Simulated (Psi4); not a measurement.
InH2F: single-point calculation

- system: InH2F, SMILES [H][In]([H])[F]
- method: QCISD/def2-TZVP, RHF (Psi4 1.11)

The run did not end well. The geometry comes from this level: GFN2-xTB.

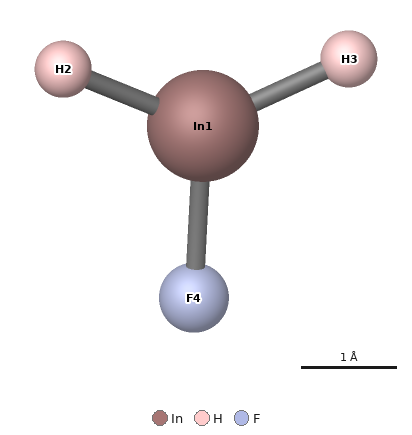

**Figure 1.** The input geometry (ball-and-stick view, seen at a tilt; atoms are numbered from 1 in the order of the input). Sticks mark near contacts. Bond lengths as drawn: F–In 1.95 Å and H–In 1.69 Å.

**Input file (fh2in.py)**
```python
import psi4

psi4.set_memory('1600 MB')
psi4.set_num_threads(1)
psi4.set_output_file('output.dat', False)

with open('fh2in.xyz') as f:
    atoms = ''.join(f.readlines()[2:])
m = psi4.geometry('0 1\n' + atoms + 'no_reorient\nno_com')

psi4.set_options({
    'num_frozen_docc': 5,
    'diis': False,
    'scf_initial_accelerator': 'none',
    'guess': 'core',
    'maxiter': 75,
})

result = psi4.energy('qcisd/def2-TZVP')
print(f'qcisd/def2-TZVP energy: {result:.10f} Eh')
```

**File fh2in.xyz**
```
4
FH2In
In     0.069180     0.117330    -0.000190
H      1.751200    -0.073770     0.013580
H     -0.891440     1.509340    -0.018860
F     -0.928940    -1.552910     0.005460
```

Hardware: 1 thread of Intel Xeon (Granite Rapids), 128 GiB of memory available, shared host.

Run as:
```bash
python fh2in.py
```

**Log**
```
Psi4 1.11 release

   => Loading Basis Set <=

    Name: DEF2-TZVP
    Role: ORBITAL
    Keyword: BASIS

    !!!  WARNING: ECP capability is in beta. Please check occupations closely.  !!!

         ---------------------------------------------------------
                                   SCF
                              RHF Reference
                        1 Threads,   1525 MiB Core
         ---------------------------------------------------------

  ==> Geometry <==

    Molecular point group: c1
    Full point group: C1

    Geometry (in Angstrom), charge = 0, multiplicity = 1:

       Center              X                  Y                   Z               Mass
    ------------   -----------------  -----------------  -----------------  -----------------
         IN           0.069180000000     0.117330000000    -0.000190000000   114.903878776000
         H            1.751200000000    -0.073770000000     0.013580000000     1.007825032230
         H           -0.891440000000     1.509340000000    -0.018860000000     1.007825032230
         F           -0.928940000000    -1.552910000000     0.005460000000    18.998403162730

  Running in c1 symmetry.

  Rotational constants: A =      3.52476  B =      0.25638  C =      0.23900 [cm^-1]
  Rotational constants: A = 105669.55125  B =   7686.05751  C =   7164.90691 [MHz]
  Nuclear repulsion =   67.818386914689327

  Charge       = 0
  Multiplicity = 1
  Electrons    = 32
  Nalpha       = 16
  Nbeta        = 16

  ==> Algorithm <==

  SCF Algorithm Type is PK.
  DIIS disabled.
  MOM disabled.
  Fractional occupation disabled.
  Guess Type is CORE.
  Energy threshold   = 1.00e-08
  Density threshold  = 1.00e-08
  Integral threshold = 1.00e-12

  ==> Primary Basis <==

  Basis Set: DEF2-TZVP
    Blend: DEF2-TZVP
    Number of shells: 35
    Number of basis functions: 93
    Number of Cartesian functions: 107
    Spherical Harmonics?: true
    Max angular momentum: 3

  Core potential: DEF2-TZVP
    Number of shells: 4
    Number of ECP primitives: 18
    Number of ECP core electrons: 28
    Max angular momentum: 3

  ==> Integral Setup <==

  Using in-core PK algorithm.
   Calculation information:
      Number of atoms:                   4
      Number of AO shells:              35
      Number of primitives:             61
      Number of atomic orbitals:       107
      Number of basis functions:        93

      Integral cutoff                 1.00e-12
      Number of threads:                 1

  Performing in-core PK
  Using 19110012 doubles for integral storage.
  We computed 186366 shell quartets total.
  Whereas there are 198765 unique shell quartets.

  ==> DiskJK: Disk-Based J/K Matrices <==

    J tasked:                  Yes
    K tasked:                  Yes
    wK tasked:                  No
    Memory [MiB]:             1144
    Schwarz Cutoff:          1E-12

  Minimum eigenvalue in the overlap matrix is 2.7642520997E-03.
  Reciprocal condition number of the overlap matrix is 6.4696333513E-04.
    Using symmetric orthogonalization.

  ==> Pre-Iterations <==

  SCF Guess: Core (One-Electron) Hamiltonian.

   -------------------------------------------------------
    Irrep   Nso     Nmo     Nalpha   Nbeta   Ndocc  Nsocc
   -------------------------------------------------------
     A         93      93      16      16      16       0
   -------------------------------------------------------
    Total      93      93      16      16      16       0
   -------------------------------------------------------

  ==> Iterations <==

                        Total Energy        Delta E     RMS |[F,P]|

   @RHF iter   1:  -262.98161841196981   -2.62982e+02   1.00007e-01
   @RHF iter   2:  -223.13954833201367    3.98421e+01   7.49091e-02
   @RHF iter   3:  -271.40821695730705   -4.82687e+01   7.41538e-02
   @RHF iter   4:  -238.95698097237872    3.24512e+01   9.16186e-02
   @RHF iter   5:  -270.06792608141541   -3.11109e+01   7.73624e-02
   @RHF iter   6:  -257.03559849028682    1.30323e+01   6.07859e-02
   @RHF iter   7:  -194.64546386688562    6.23901e+01   1.66035e-01
   @RHF iter   8:  -245.65962064891309   -5.10142e+01   6.80180e-02
   @RHF iter   9:  -105.64879639114318    1.40011e+02   1.95454e-01
   @RHF iter  10:  -236.12530575382505   -1.30477e+02   7.58802e-02
[... 55 lines of further cycles ...]
   @RHF iter  66:  -231.41063584307386   -1.59775e+02   7.67963e-02
   @RHF iter  67:   -71.63529639007999    1.59775e+02   1.92512e-01
   @RHF iter  68:  -231.41063584307466   -1.59775e+02   7.67963e-02
   @RHF iter  69:   -71.63529639008161    1.59775e+02   1.92512e-01
   @RHF iter  70:  -231.41063584307244   -1.59775e+02   7.67963e-02
   @RHF iter  71:   -71.63529639007805    1.59775e+02   1.92512e-01
   @RHF iter  72:  -231.41063584307372   -1.59775e+02   7.67963e-02
   @RHF iter  73:   -71.63529639008217    1.59775e+02   1.92512e-01
   @RHF iter  74:  -231.41063584307273   -1.59775e+02   7.67963e-02
   @RHF iter  75:   -71.63529639007587    1.59775e+02   1.92512e-01

PsiException: Could not converge SCF iterations in 75 iterations.

  Failed to converge.
```

**Standard output**
```
Traceback (most recent call last):
  [frames left out]
psi4.driver.p4util.exceptions.SCFConvergenceError: Could not converge SCF iterations in 75 iterations.
```

**What the run reported**

| quantity | value |
| --- | --- |
| outcome | not converged |
| wall time | 4.5 s |
| peak memory | 0.3 GiB |

**What went wrong**

Some settings of this run were drawn to be unusual or wrong (diis set to false; scf_initial_accelerator set to none; guess set to core; maxiter set to 75). The run did not converge: “psi4.driver.p4util.exceptions.SCFConvergenceError: Could not converge SCF iterations in 75 iterations.” Its last values aren't those of a finished run.
